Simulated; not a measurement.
# Zr2O3: a trial structure relaxed

Aim: relax a trial structure of Zr2O3 and see where it ends.

Computed with an electronic-structure code (DFT PBE, scalar-relativistic, plane waves, PAW, unless a step's input says otherwise).

### Step 1. Starting point

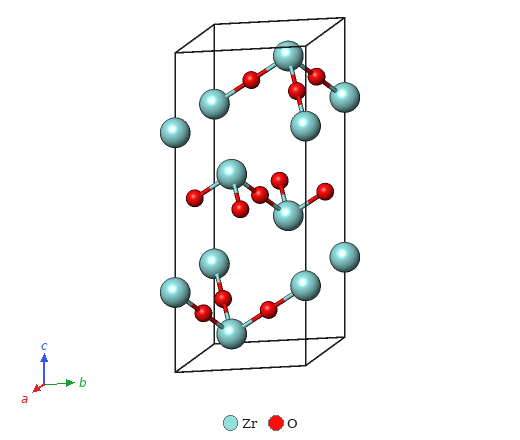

Start, viewed slightly off an axis; zirconium light teal, oxygen red. Atoms on the faces are drawn again on the opposite ones. The cell drawn here is the conventional one.

Coordinates:

```
CELL_PARAMETERS angstrom
2.94247 1.69883 4.80503
-2.94247 1.69883 4.80503
0.00000 -3.39767 4.80503
ATOMIC_POSITIONS crystal
Zr 0.75000 0.75000 0.75000
Zr 0.25000 0.25000 0.25000
O 0.00000 0.50000 0.00000
O 0.00000 0.00000 0.50000
O 0.50000 0.00000 0.00000
```

A structure generator made this guess: ordered vacancies on the anion sites of rhenium trioxide (R-3m, No. 166). Lengths come from tabulated atomic sizes and are only a guess.

### Step 2. The guess as it stands, on a coarse mesh

input.yaml

```yaml
crystal:
  lattice:
    - [2.94246592, 1.69883349, 4.80502672]
    - [-2.94246592, 1.69883349, 4.80502672]
    - [0.0, -3.39766698, 4.80502672]
  atoms:
    - { symbol: Zr, position: [0.75, 0.75, 0.75] }
    - { symbol: Zr, position: [0.25, 0.25, 0.25] }
    - { symbol: O, position: [0.0, 0.5, 0.0] }
    - { symbol: O, position: [0.0, 0.0, 0.5] }
    - { symbol: O, position: [0.5, 0.0, 0.0] }
basis:
  ecutwfc: 420
kpoints:
  mp_grid: { grid: [4, 4, 4] }
hamiltonian:
  xc: pbe
scf:
  occupations: { method: gaussian, width: 0.1 }
  lower_state_search: "off"
output:
  forces: true
  stress: true
  eigenvalues: true
```

The run is started by

```bash
> dft run input.yaml --threads 1 --pin off --max-ram 2048MiB --backend cpu --events-out ev --progress --plain --runs-dir out
```

The program printed, cut to the lines that bear on the results:

```text
[...]
SCF converged after 8 iterations
Free energy (F): -10071.419367 eV
[...]
E sigma→0 (E₀):  -10071.411863 eV
Entropy (-TS):   -0.015007 eV (-3.001 meV/atom)
Fermi energy:    3.798417 eV
[...]
--- Forces (eV/Å), atoms counted from 1 ---
  atom   1  Zr     0.00000000     0.00000000     6.57673718
  atom   2  Zr     0.00000000    -0.00000000    -6.57673718
  atom   3  O      0.00000000    -0.00000000    -0.00000000
  atom   4  O      0.00000000     0.00000000    -0.00000000
  atom   5  O     -0.00000000     0.00000000     0.00000000
[...]
--- Stress (GPa, compression-positive) ---
      -10.955407      -0.000000       0.000000
       -0.000000     -10.955407       0.000000
        0.000000       0.000000     -16.125451
  P = ⅓ Tr σ = -12.6788 GPa (-126.788 kbar)
--- Band table (eV; the first three rows and the last of 13) ---
  k-point 0: bands = ["-46.9597", "-46.9541", "-25.0384", "-25.0384", "-24.9857", "-24.9353", "-24.9353", "-24.8795", "-14.0453", "-13.8877", "-13.8877", "-1.3615", "-1.3615", "-0.7958", "-0.5857", "-0.5374", "-0.5374", "1.4013", "1.4013", "1.6699", "2.7108", "4.2778", "4.2778", "4.7906", [...]
[...]
```

Run time: 3.2 s. Hardware: 1 thread of Arm Neoverse V1, shared host; peak memory 0.37 GiB.

Read-out: pressure -12.7 GPa, largest force 6.58 eV/Å, gap on this mesh none (metal). A guess like this is first relaxed loosely on the coarse mesh.

### Step 3. Rough relaxation on the coarse mesh

input.yaml, as its differences from that of step 2:

```diff
@@ -24 +24,6 @@
   eigenvalues: true
+relax:
+  adjacent_minimum: "off"
+  f_tol: 0.04
+  max_steps: 70
+  cell: { stress_tol: 0.4 }
```

The run is started by

```bash
> dft run input.yaml --threads 1 --pin off --max-ram 2048MiB --backend cpu --events-out ev --progress --plain --runs-dir out
```

The program printed:

```text
Warning: RAYON_NUM_THREADS=1 ignored (pool sized by the plan → 1); use --threads N
Engine: dft, aarch64-unknown-linux-gnu
Pseudopotentials: kind: paw
Pseudopotential: Zr, paw, valence charge 12, recommended cutoff 420 eV (normal), Zr.paw
Pseudopotential: O, paw, valence charge 6, recommended cutoff 420 eV (normal), O.paw
Functional definition: PBE
  parameter kappa = 0.804
  parameter beta = 0.06672455060314922
  exchange = pbe_x(kappa = kappa, mu = beta*pi^2/3)
  correlation = pbe_c(beta = beta)
Crystal: 5 atoms, lattice volume = 144.115 Å³
Basis set: ecut = 420 eV, 2741 PW (Γ), exchange–correlation on 80×80×80 points (8 copies of the dense FFT grid, shifted against one another)
Bands: 26, of which v1, the nominal top of the filled ones, is band 21 counted from 1 (20 counted from 0)
Symmetry: 12 space group operations
Space group: R-3m (ITA 166), of the structure as read, at distance tolerance 5.2e-5 Å
k-points: 13 of 64
Non-local potential: Zr, projectors of the file, l = 0: 3, l = 1: 2, l = 2: 2, l = 3: 2
Non-local potential: O, projectors of the file, l = 0: 2, l = 1: 2, l = 2: 1
PAW form: soft (Blöchl's): semilocal exchange-correlation on the pseudo side does not see the compensation charge
PAW one-centre angular grid: Zr, 590 points (default); XC on 64 Gauss nodes
PAW one-centre angular grid: O, 110 points (default); XC on 64 Gauss nodes
Initial density: superposition of atomic densities (neutral atoms: chi_scale 0, normalization atom), corrected by the library's trained network
Initial wavefunctions: pseudopotential atomic-orbital guess
Functional: x = pbe(κ = 0.804, μ = 0.2195149727645171), c = pbe(β = 0.06672455060314922)
SCF iter   1: F=—  HF=-10071.439602 eV  |F-HF|=—  |Δ(HF+E_count)|=         —  Δρ=6.18e-3  dr2=1.06e-1  ethr=1.77e-3  ⟨swp⟩=4.5  Hψ=1429  notcnv=0
preconditioner: auto → LDOS  [metal: Δε(μ)=0.077 eV  Ē_g=4.475 eV  σ=0.100 eV  W_gap=0.37  n_scr=26 (ndim 8)  ℏωp=13.8 eV  f_vac=0.150  D(μ)=2.81/eV (n_scr^D=14)  β→1.0]
SCF iter   2: F=—  HF=-10071.422984 eV  |F-HF|=—  |Δ(HF+E_count)|=   1.66e-2  Δρ=4.75e-3  dr2=3.40e-2  ethr=2.51e-4  ⟨swp⟩=2.2  Hψ=700  notcnv=0  defer=4
SCF iter   3: F=—  HF=-10071.421718 eV  |F-HF|=—  |Δ(HF+E_count)|=   1.27e-3  Δρ=3.50e-3  dr2=2.11e-2  ethr=8.09e-5  ⟨swp⟩=2.0  Hψ=638  notcnv=0  defer=4
SCF iter   4: F=—  HF=-10071.419739 eV  |F-HF|=—  |Δ(HF+E_count)|=   1.98e-3  Δρ=9.88e-4  dr2=1.92e-3  ethr=5.03e-5  ⟨swp⟩=2.1  Hψ=487  notcnv=0  defer=3
SCF iter   5: F=—  HF=-10071.419284 eV  |F-HF|=—  |Δ(HF+E_count)|=   4.55e-4  Δρ=3.13e-4  dr2=1.98e-4  ethr=4.56e-6  ⟨swp⟩=2.2  Hψ=565  notcnv=0  defer=3
SCF iter   6: F=—  HF=-10071.419342 eV  |F-HF|=—  |Δ(HF+E_count)|=   5.80e-5  Δρ=7.68e-5  dr2=1.12e-5  ethr=4.72e-7  ⟨swp⟩=2.1  Hψ=548  notcnv=0  defer=3
SCF iter   7: F=—  HF=-10071.419366 eV  |F-HF|=—  |Δ(HF+E_count)|=   2.43e-5  Δρ=1.82e-5  dr2=5.30e-7  ethr=2.66e-8  ⟨swp⟩=2.0  Hψ=579  notcnv=0  defer=3
SCF iter   8: F=-10071.419367 eV  HF=-10071.419367 eV  |F-HF|=2.01e-8  |Δ(HF+E_count)|=   4.99e-7  Δρ=3.91e-6  dr2=4.01e-8  ethr=2.38e-10  ⟨swp⟩=6.8  Hψ=1483  notcnv=0
SCF 1 converged in 8 iterations: F = -10071.419367 eV  dr2 = 4.01e-8
relax step   1: F+E_penalty+E_count = -10071.41936657 eV  Δ(F+E_penalty+E_count) = +0.000e0 eV  max|allowed force component| = 6.577e0 eV/Å  Δτ_max = 0.0000 Å  P = -12.679 GPa  Ω = 144.115 Å³  (8 SCF iters, dr2 threshold 1.00e-7 eV, accepted)
Crystal: 5 atoms, lattice volume = 140.565 Å³
Basis set: ecut = 420 eV, 2733 PW (Γ), exchange–correlation on 80×80×80 points (8 copies of the dense FFT grid, shifted against one another)
Initial density: handed on by an earlier stage of this run
Initial wavefunctions: those handed on with the density
iter 1 solved again at ethr=1.30e-3 eV; its pass at ethr=3.10e-3 eV (dr2=5.46e-1 eV) is discarded
SCF iter   1: F=—  HF=-10073.536547 eV  |F-HF|=—  |Δ(HF+E_count)|=         —  Δρ=2.40e-2  dr2=5.49e-1  ethr=1.30e-3  ⟨swp⟩=1.0  Hψ=2126  notcnv=0
preconditioner: auto → LDOS  [metal: Δε(μ)=0.057 eV  Ē_g=5.883 eV  σ=0.100 eV  W_gap=0.29  n_scr=26 (ndim 8)  ℏωp=14.0 eV  f_vac=0.146  D(μ)=3.11/eV (n_scr^D=14)  β→1.0]
SCF iter   2: F=—  HF=-10073.693720 eV  |F-HF|=—  |Δ(HF+E_count)|=   1.57e-1  Δρ=3.30e-2  dr2=1.40e0  ethr=1.30e-3  ⟨swp⟩=3.8  Hψ=788  notcnv=0  recentre
SCF iter   3: F=—  HF=-10073.428759 eV  |F-HF|=—  |Δ(HF+E_count)|=   2.65e-1  Δρ=9.07e-3  dr2=9.24e-2  ethr=1.30e-3  ⟨swp⟩=2.3  Hψ=676  notcnv=0  defer=5
SCF iter   4: F=—  HF=-10073.413470 eV  |F-HF|=—  |Δ(HF+E_count)|=   1.53e-2  Δρ=1.11e-3  dr2=1.55e-3  ethr=2.20e-4  ⟨swp⟩=2.0  Hψ=599  notcnv=0  defer=5
SCF iter   5: F=—  HF=-10073.414532 eV  |F-HF|=—  |Δ(HF+E_count)|=   1.06e-3  Δρ=3.50e-4  dr2=3.29e-4  ethr=3.70e-6  ⟨swp⟩=2.9  Hψ=576  notcnv=0  defer=5
SCF iter   6: F=—  HF=-10073.414594 eV  |F-HF|=—  |Δ(HF+E_count)|=   6.22e-5  Δρ=1.61e-4  dr2=4.20e-5  ethr=7.82e-7  ⟨swp⟩=2.1  Hψ=574  notcnv=0  defer=5
SCF iter   7: F=—  HF=-10073.414619 eV  |F-HF|=—  |Δ(HF+E_count)|=   2.47e-5  Δρ=2.64e-5  dr2=1.15e-6  ethr=1.00e-7  ⟨swp⟩=2.2  Hψ=495  notcnv=0  defer=5
SCF iter   8: F=-10073.414620 eV  HF=-10073.414620 eV  |F-HF|=1.53e-7  |Δ(HF+E_count)|=   1.51e-6  Δρ=6.93e-6  dr2=1.11e-7  ethr=1.19e-9  ⟨swp⟩=6.5  Hψ=1500  notcnv=0
SCF 2 converged in 8 iterations: F = -10073.414620 eV  dr2 = 1.11e-7
relax step   2: F+E_penalty+E_count = -10073.41462037 eV  Δ(F+E_penalty+E_count) = -1.995e0 eV  max|allowed force component| = 2.571e0 eV/Å  Δτ_max = 0.1913 Å  P = -3.352 GPa  Ω = 140.565 Å³  energy of the carried Pulay correction = +5.874e-3 eV  (8 SCF iters, dr2 threshold 5.00e-7 eV, accepted)
Crystal: 5 atoms, lattice volume = 149.320 Å³
Basis set: ecut = 420 eV, 2897 PW (Γ), exchange–correlation on 80×80×80 points (8 copies of the dense FFT grid, shifted against one another)
iter 1 solved again at ethr=7.60e-4 eV; its pass at ethr=3.10e-3 eV (dr2=3.19e-1 eV) is discarded
SCF iter   1: F=—  HF=-10073.815754 eV  |F-HF|=—  |Δ(HF+E_count)|=         —  Δρ=1.98e-2  dr2=3.19e-1  ethr=7.60e-4  ⟨swp⟩=1.1  Hψ=2170  notcnv=0
preconditioner: auto → LDOS  [metal: Δε(μ)=0.096 eV  Ē_g=6.573 eV  σ=0.100 eV  W_gap=0.45  n_scr=26 (ndim 8)  ℏωp=13.6 eV  f_vac=0.195  D(μ)=2.33/eV (n_scr^D=14)  β→1.0]
SCF iter   2: F=—  HF=-10073.887995 eV  |F-HF|=—  |Δ(HF+E_count)|=   7.22e-2  Δρ=2.06e-2  dr2=5.65e-1  ethr=7.59e-4  ⟨swp⟩=3.0  Hψ=706  notcnv=0
SCF iter   3: F=—  HF=-10073.762891 eV  |F-HF|=—  |Δ(HF+E_count)|=   1.25e-1  Δρ=5.34e-3  dr2=3.92e-2  ethr=7.59e-4  ⟨swp⟩=2.2  Hψ=666  notcnv=0  defer=6
SCF iter   4: F=—  HF=-10073.755363 eV  |F-HF|=—  |Δ(HF+E_count)|=   7.53e-3  Δρ=9.16e-4  dr2=8.75e-4  ethr=9.34e-5  ⟨swp⟩=2.0  Hψ=462  notcnv=0  defer=6
SCF iter   5: F=—  HF=-10073.755829 eV  |F-HF|=—  |Δ(HF+E_count)|=   4.66e-4  Δρ=1.97e-4  dr2=1.27e-4  ethr=2.08e-6  ⟨swp⟩=2.0  Hψ=521  notcnv=0  defer=6
SCF iter   6: F=—  HF=-10073.755926 eV  |F-HF|=—  |Δ(HF+E_count)|=   9.65e-5  Δρ=9.27e-5  dr2=1.76e-5  ethr=3.03e-7  ⟨swp⟩=2.0  Hψ=565  notcnv=0  defer=6
SCF iter   7: F=—  HF=-10073.755946 eV  |F-HF|=—  |Δ(HF+E_count)|=   1.98e-5  Δρ=1.43e-5  dr2=5.65e-7  ethr=4.20e-8  ⟨swp⟩=2.1  Hψ=484  notcnv=0  defer=6
SCF iter   8: F=-10073.755947 eV  HF=-10073.755947 eV  |F-HF|=1.22e-8  |Δ(HF+E_count)|=   1.08e-6  Δρ=3.50e-6  dr2=2.89e-8  ethr=1.19e-9  ⟨swp⟩=7.3  Hψ=1405  notcnv=0
SCF 3 converged in 8 iterations: F = -10073.755947 eV  dr2 = 2.89e-8
relax step   3: F+E_penalty+E_count = -10073.75594659 eV  Δ(F+E_penalty+E_count) = -3.413e-1 eV  max|allowed force component| = 5.034e-1 eV/Å  Δτ_max = 0.1947 Å  P = +3.007 GPa  Ω = 149.320 Å³  energy of the carried Pulay correction = -8.354e-3 eV  (8 SCF iters, dr2 threshold 5.00e-7 eV, accepted)
[... from here on, the SCF cycles and remarks between the steps are left out ...]
relax step   4: F+E_penalty+E_count = -10073.86217227 eV  Δ(F+E_penalty+E_count) = -1.062e-1 eV  max|allowed force component| = 2.290e-1 eV/Å  Δτ_max = 0.0341 Å  P = +0.132 GPa  Ω = 155.753 Å³  energy of the carried Pulay correction = -1.828e-2 eV  (7 SCF iters, dr2 threshold 5.00e-7 eV, accepted)
relax step   5: F+E_penalty+E_count = -10073.89466949 eV  Δ(F+E_penalty+E_count) = -3.250e-2 eV  max|allowed force component| = 3.659e-1 eV/Å  Δτ_max = 0.0537 Å  P = -1.099 GPa  Ω = 160.417 Å³  energy of the carried Pulay correction = -2.522e-2 eV  (7 SCF iters, dr2 threshold 5.00e-7 eV, accepted)
relax step   6: F+E_penalty+E_count = -10073.92268486 eV  Δ(F+E_penalty+E_count) = -2.802e-2 eV  max|allowed force component| = 2.061e-1 eV/Å  Δτ_max = 0.0039 Å  P = -0.530 GPa  Ω = 156.334 Å³  energy of the carried Pulay correction = -1.916e-2 eV  (7 SCF iters, dr2 threshold 5.00e-7 eV, accepted)
relax step   7: F+E_penalty+E_count = -10073.93043178 eV  Δ(F+E_penalty+E_count) = -7.747e-3 eV  max|allowed force component| = 2.535e-2 eV/Å  Δτ_max = 0.0266 Å  P = +0.033 GPa  Ω = 155.307 Å³  energy of the carried Pulay correction = -1.761e-2 eV  (6 SCF iters, dr2 threshold 5.00e-7 eV, accepted)
relax step   8: F+E_penalty+E_count = -10073.98633975 eV  Δ(F+E_penalty+E_count) = -5.591e-2 eV  max|allowed force component| = 2.294e-2 eV/Å  Δτ_max = 0.0000 Å  P = +0.539 GPa  Ω = 155.307 Å³  stress off target by 8.09e-1 GPa  SCF on the basis re-selected at this cell (its energy is not comparable with the rows above)  (7 SCF iters)
relax step   9: F+E_penalty+E_count = -10073.99380254 eV  Δ(F+E_penalty+E_count) = -7.463e-3 eV  max|allowed force component| = 9.181e-2 eV/Å  Δτ_max = 0.0393 Å  P = -0.213 GPa  Ω = 156.883 Å³  energy of the carried Pulay correction = -3.051e-3 eV  (6 SCF iters, dr2 threshold 5.00e-7 eV, accepted)
relax step  10: F+E_penalty+E_count = -10073.99303765 eV  Δ(F+E_penalty+E_count) = +7.649e-4 eV  max|allowed force component| = 1.633e-2 eV/Å  Δτ_max = 0.0211 Å  P = +0.054 GPa  Ω = 157.837 Å³  energy of the carried Pulay correction = -4.792e-3 eV  (6 SCF iters, dr2 threshold 5.00e-7 eV, accepted)
iter 1 solved again at ethr=3.63e-8 eV; its pass at ethr=3.10e-3 eV (dr2=1.52e-5 eV) is discarded
SCF iter   1: F=—  HF=-10073.998544 eV  |F-HF|=—  |Δ(HF+E_count)|=         —  Δρ=1.91e-4  dr2=7.23e-6  ethr=3.63e-8  ⟨swp⟩=3.3  Hψ=2484  notcnv=0
preconditioner: auto → LDOS  [metal: Δε(μ)=0.025 eV  Ē_g=6.275 eV  σ=0.100 eV  W_gap=0.14  n_scr=26 (ndim 8)  ℏωp=13.2 eV  f_vac=0.234  D(μ)=2.95/eV (n_scr^D=14)  β→1.0]
SCF iter   2: F=—  HF=-10073.999632 eV  |F-HF|=—  |Δ(HF+E_count)|=   1.09e-3  Δρ=9.51e-5  dr2=1.12e-5  ethr=1.72e-8  ⟨swp⟩=2.2  Hψ=512  notcnv=0
SCF iter   3: F=—  HF=-10073.999631 eV  |F-HF|=—  |Δ(HF+E_count)|=   1.02e-6  Δρ=6.52e-5  dr2=6.26e-6  ethr=1.72e-8  ⟨swp⟩=2.0  Hψ=507  notcnv=0
SCF iter   4: F=—  HF=-10073.999630 eV  |F-HF|=—  |Δ(HF+E_count)|=   5.27e-7  Δρ=2.78e-5  dr2=1.09e-6  ethr=1.49e-8  ⟨swp⟩=2.0  Hψ=410  notcnv=0
SCF iter   5: F=—  HF=-10073.999629 eV  |F-HF|=—  |Δ(HF+E_count)|=   1.11e-6  Δρ=6.08e-6  dr2=5.91e-8  ethr=2.59e-9  ⟨swp⟩=2.0  Hψ=455  notcnv=0
SCF iter   6: F=-10073.999629 eV  HF=-10073.999629 eV  |F-HF|=2.27e-10  |Δ(HF+E_count)|=   2.23e-9  Δρ=6.49e-7  dr2=1.00e-9  ethr=7.62e-12  ⟨swp⟩=3.5  Hψ=1505  notcnv=0
SCF 11 converged in 6 iterations: F = -10073.999629 eV  dr2 = 1.00e-9
relax step  11: F+E_penalty+E_count = -10073.99962893 eV  Δ(F+E_penalty+E_count) = -6.591e-3 eV  max|allowed force component| = 1.520e-2 eV/Å  Δτ_max = 0.0000 Å  P = +0.076 GPa  Ω = 157.837 Å³  stress off target by 1.35e-1 GPa  SCF on the basis re-selected at this cell (its energy is not comparable with the rows above)  (6 SCF iters)
basis re-selected at this cell: Δ(F+E_penalty+E_count) = -6.591e-3 eV, ΔP = +0.022 GPa vs the last step (what re-selecting the basis moved, of the pressure what is left beyond the Pulay correction that the steps carried, after the strain that the cell walked since its last selection, with what the two solves' SCF thresholds leave and, on support functions, any second-order correction that the steps lacked; it is no measure of the basis error at this ecutwfc). This SCF's stress stands 1.35e-1 GPa from its target on what of the cell is left free (relax.cell.stress_tol is 4.00e-1 GPa) and its largest allowed force component is 1.52e-2 eV/Å (relax.f_tol is 4.00e-2 eV/Å): within both
SCF converged after 6 iterations
Free energy (F): -10073.999629 eV
Harris-Foulkes:  -10073.999629 eV  (|F-HF|=2.27e-10)
Internal energy: -10073.984880 eV  (E = F + TS)
E sigma→0 (E₀):  -10073.992254 eV
Entropy (-TS):   -0.014749 eV (-2.950 meV/atom)
Fermi energy:    3.805433 eV
--- Per-component energies (eV) ---
  E_band       = -602.002099
  E_kinetic    = 1188.687376
  E_local      = -4669.196189  (includes V_loc(G=0)·N_el)
  E_nonlocal   = 299.944562
  E_hartree    = 1752.029328
  E_xc         = -541.566927
  E_vxc        = -659.620313  (∫ρ·V_xc dr)
  E_paw        = -6380.897527  (= ΣΔE_a)
  E_vpaw       = -265.883568  (= ΣTr[D̂ρ^β])
  E_aug_tail   = 0.007396  (compensation charges beyond the density's cutoff)
  E_ewald      = -1722.992898
  E_smearing   = -0.014749  (= −TS)
  E_closure    = -0.000000  (closes the sum)
  Σ components = -10073.999629   (vs F -10073.999629, Δ=0.00e0)
--- Forces (eV/Å), atoms counted from 1 ---
  atom   1  Zr    -0.00000000     0.00000000    -0.01519861
  atom   2  Zr    -0.00000000    -0.00000000     0.01519861
  atom   3  O      0.00000000     0.00000000     0.00000000
  atom   4  O      0.00000000     0.00000000    -0.00000000
  atom   5  O     -0.00000000     0.00000000     0.00000000
  max |Σ_I F_I| component: 3.47e-18 eV/Å
--- Stress (GPa, compression-positive) ---
        0.134803       0.000000       0.000000
        0.000000       0.134803      -0.000000
        0.000000       0.000000      -0.042593
  P = ⅓ Tr σ = 0.0757 GPa (0.757 kbar)
--- Band table (eV; the first three rows and the last of 13) ---
  k-point 0: bands = ["-46.7240", "-46.7099", "-25.3372", "-25.3372", "-24.9617", "-24.9617", "-24.8165", "-24.7461", "-15.6312", "-14.9062", "-14.9062", "-2.8890", "-2.8890", "-2.6522", "-1.9254", "-1.9254", "-1.0926", "-0.5212", "-0.5212", "-0.3398", "2.5218", "4.2205", "4.2205", "5.1580", "5.2884", "5.2884"]
  k-point 1: bands = ["-46.7222", "-46.7117", "-25.3401", "-25.3000", "-25.0288", "-24.9584", "-24.7881", "-24.7476", "-15.5390", "-15.0001", "-14.9082", "-2.8307", "-2.7559", "-2.5905", "-1.8752", "-1.8453", "-1.1980", "-0.8378", "-0.8191", "-0.4232", "2.8935", "4.4664", "4.5395", "4.6104", "5.6617", "5.8550"]
  k-point 2: bands = ["-46.7193", "-46.7147", "-25.3430", "-25.2393", "-25.1101", "-24.9552", "-24.7658", "-24.7524", "-15.3883", "-15.1523", "-14.9103", "-2.7962", "-2.6090", "-2.4879", "-1.6427", "-1.5590", "-1.4786", "-1.3647", "-1.1836", "-0.4339", "3.6797", "3.7941", "5.0263", "5.0753", "5.3577", "5.9738"]
  k-point 12: bands = ["-46.7239", "-46.7100", "-25.3366", "-25.3366", "-24.9627", "-24.9627", "-24.8153", "-24.7483", "-15.6233", "-14.9078", "-14.9078", "-2.9020", "-2.9020", "-2.7201", "-1.8369", "-1.8369", "-1.2390", "-0.5574", "-0.5574", "-0.3299", "3.6990", "4.2010", "4.4953", "4.4953", "5.9644", "5.9644"]
--- Relaxed structure (9 steps of the walk, 9 accepted, 2 SCFs on fresh bases) ---
  F+E_penalty+E_count = -10073.99962893 eV   max|allowed force component| = 1.520e-2 eV/Å   (the final SCF, on the basis selected at the relaxed cell)
  cell:  # Å, volume = 157.8369 Å³
    - [3.186978082456965, 1.8400026538079663, 4.486004838973427]
    - [-3.186978082456965, 1.8400026538079663, 4.486004838973427]
    - [-2.2606996881273537e-33, -3.6800053076159327, 4.486004838973427]
  atoms:
    - { symbol: Zr, position: [0.7891744499654882, 0.7891744499654882, 0.7891744499654882] }
    - { symbol: Zr, position: [0.21082555003451156, 0.21082555003451156, 0.21082555003451156] }
    - { symbol: O, position: [-5.551115123125783e-17, 0.49999999999999994, 0.0] }
    - { symbol: O, position: [0.0, 0.0, 0.4999999999999999] }
    - { symbol: O, position: [0.49999999999999994, -5.551115123125783e-17, 0.0] }
```

Wall time 39 s (1 thread of Arm Neoverse V1, shared host); peak memory 0.39 GiB.

Step by step:

| step | E - E(step 1) (eV/cell) | largest force component (eV/Å) | pressure (GPa) | volume (Å³) |
| --- | --- | --- | --- | --- |
| 1 | 0.0000 | 6.5767 | -12.68 | 144.12 |
| 2 | -1.9953 | 2.5714 | -3.35 | 140.56 |
| 3 | -2.3366 | 0.5034 | 3.01 | 149.32 |
| 4 | -2.4428 | 0.2290 | 0.13 | 155.75 |
| 5 | -2.4753 | 0.3659 | -1.10 | 160.42 |
| 6 | -2.5033 | 0.2061 | -0.53 | 156.33 |
| 7 | -2.5111 | 0.0254 | 0.03 | 155.31 |
| 8 | -2.5670 | 0.0229 | 0.54 | 155.31 |
| 9 | -2.5744 | 0.0918 | -0.21 | 156.88 |
| 10 | -2.5737 | 0.0163 | 0.05 | 157.84 |
| 11 | -2.5803 | 0.0152 | 0.08 | 157.84 |

Step 1 is the start. Steps 8, 11 each repeat the geometry before them on a plane-wave basis chosen anew, so the energy can jump there without any move.

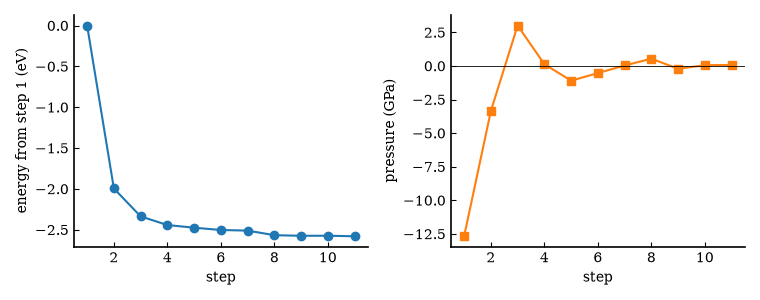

Energy and pressure along the relaxation.

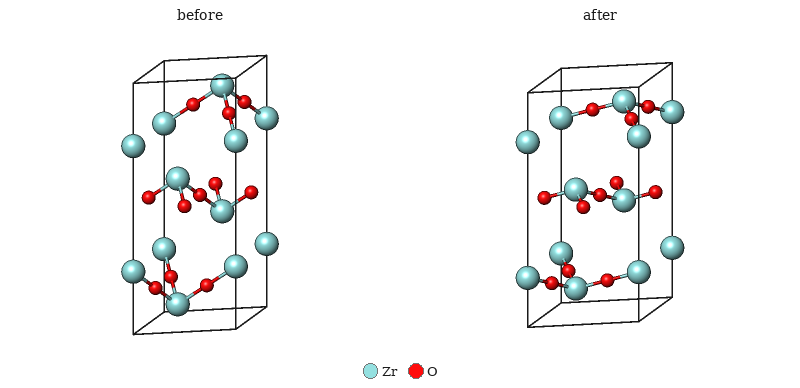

Before and after, at one scale.

Lengths and angles in the start's conventional setting:

|  | before | after | change |
| --- | --- | --- | --- |
| a (Å) | 5.885 | 6.374 | +8.3 % |
| b (Å) | 5.885 | 6.374 | +8.3 % |
| c (Å) | 14.415 | 13.458 | -6.6 % |
| volume (Å³/atom) | 28.82 | 31.57 | +9.5 % |
| shortest distance (Å) | 2.081 | 1.934 | -7.1 % |
| space group (0.01 Å) | R-3m | R-3m | same |

The end holds layers, chains or molecules that no bond joins, and this functional has no dispersion term, so the space between them comes out too large.

Forces and stress were held to the start's 12 operations: a distortion of lower symmetry was not tested.

(Continued in part 2 of 2.)
